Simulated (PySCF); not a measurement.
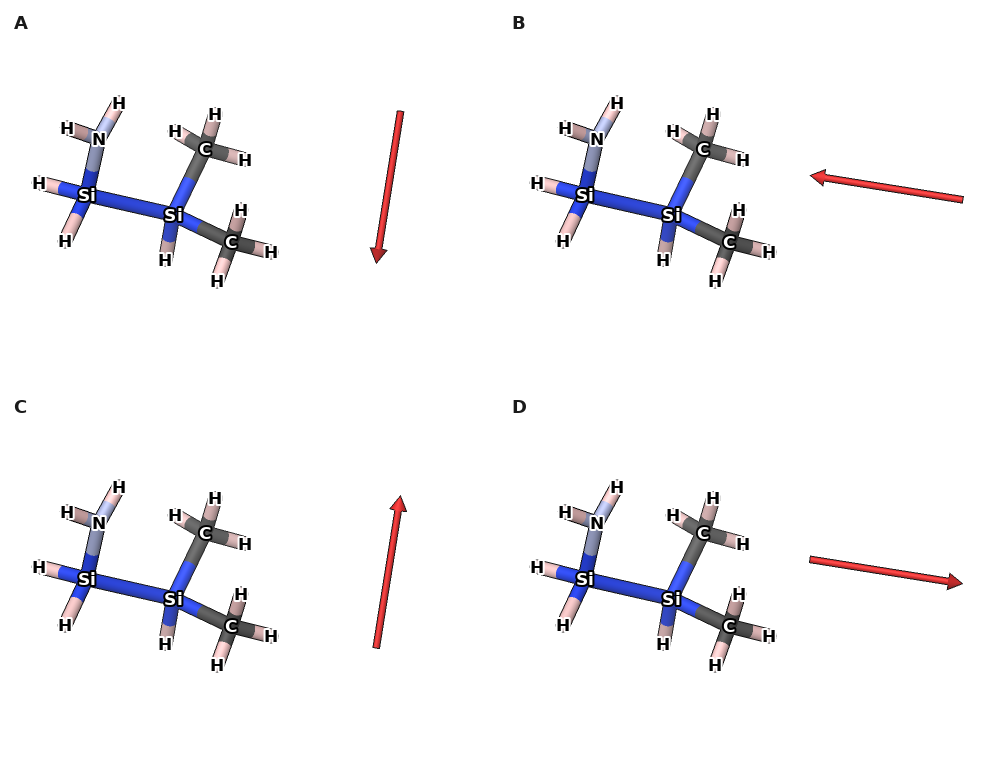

The same molecule four times, each with an arrow. The geometry was computed by an optimisation with GFN2-xTB. No frequency run is at hand to confirm it as a minimum. Method: CAM-B3LYP/def2-SVPD, gas phase (PySCF 2.14.0).

Which arrow points along the dipole moment, from the negative to the positive end?

C. The dipole moment is 1.24 D.

The geometry is semi-empirical. Around Si such bond lengths and angles can be off by a tenth of an ångström or more and by several degrees, and values that hang on the shape move with them.

Time and hardware: the TDDFT CAM-B3LYP/def2-SVPD run behind this (16 atoms in its input) took 72 s (wall time) on one thread of Intel Xeon at 2.7 GHz, with a peak memory of 0.9 GiB. The host was shared with other jobs.
